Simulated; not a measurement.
# CF3 (charge −1): what the fields show

Input file:

```
crystal:
  periodic: [false, false, false]
  atoms:
    - {symbol: F, position_ang: [-1.222141, 0.038768, 0.331929]}
    - {symbol: C, position_ang: [-0.066731, -0.100519, -0.481485]}
    - {symbol: F, position_ang: [0.670158, -1.034381, 0.293713]}
    - {symbol: F, position_ang: [0.618715, 1.096132, -0.144157]}
basis:
  gaussian: {orbitals: "def2-TZVPPD.json"}
total_charge: -1
hamiltonian: {xc: pbe0, dispersion: d4}
output: {orbitals: {seedname: orbitals}}
```

Run with:

```sh
dft run in.yaml --threads 2 --pin off --events-out ev --progress --plain --max-ram 32768MiB --backend cuda --devices 0, --max-vram 18GiB
```

Geometry: PBE0-D4/def2-TZVPD.

Computed with RKS PBE0-D4/def2-TZVPPD.

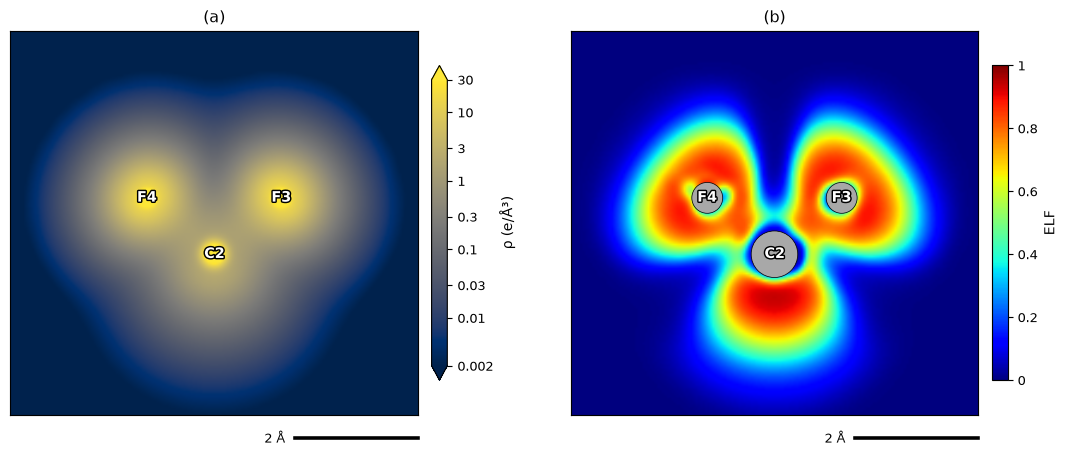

Figure 1. (a) total electron density; (b) electron localisation function on the plane of atoms F3, C2 and F4. Grey discs cover the atomic cores in the ELF map.

### Interpret the plot.

The plane passes through C and F nuclei. C–F (1.42 Å): the density is about 1.9 e/Å³ at the midpoint, with its minimum of 1.5 e/Å³ about 0.5 Å from C; the ELF peaks at about 0.80 between the atoms: a shared but strongly polarised pair. The ELF also peaks beside F3 and F4, away from the bonds: lone-pair regions.

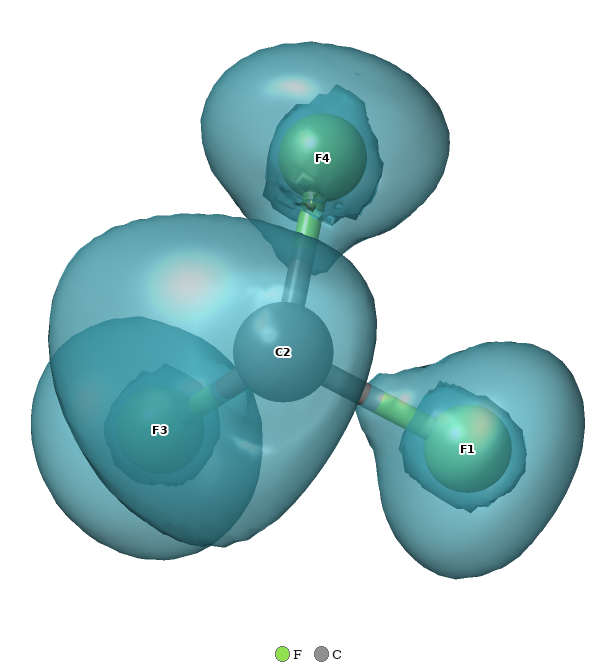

Figure 2. Isosurface of the electron localisation function at 0.75 (cyan), seen at a tilt. Core shells and regions of very low density are left out.

### Identify the bonds, lone pairs and shells in this picture.

The ELF exceeds this value in three regions on F in which the atom's valence shell and bonds are merged and one lobe on C, pointing away from the bonds (lone pairs).

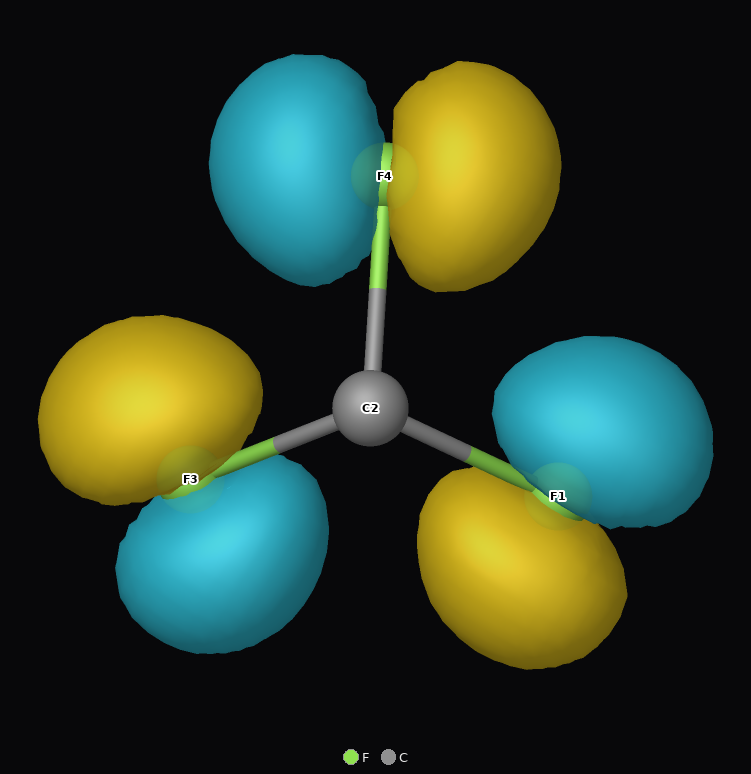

Figure 3. The HOMO−1 at ±0.15 Å⁻³ᐟ² (yellow and cyan are the two phases), seen at a tilt.

### What is the character of this orbital?

By Hirshfeld shares it lies mainly on F1 (about 30 %), F3 (about 30 %) and F4 (about 30 %); largely a combination of lone pairs on F1, F3 and F4. Its energy is −4.66 eV.

Run time: a run of the PBE0-D4/def2-TZVPPD single point behind this (4 atoms in its input) took 1.4 s on 2 threads (processor not recorded). The program was a development build.
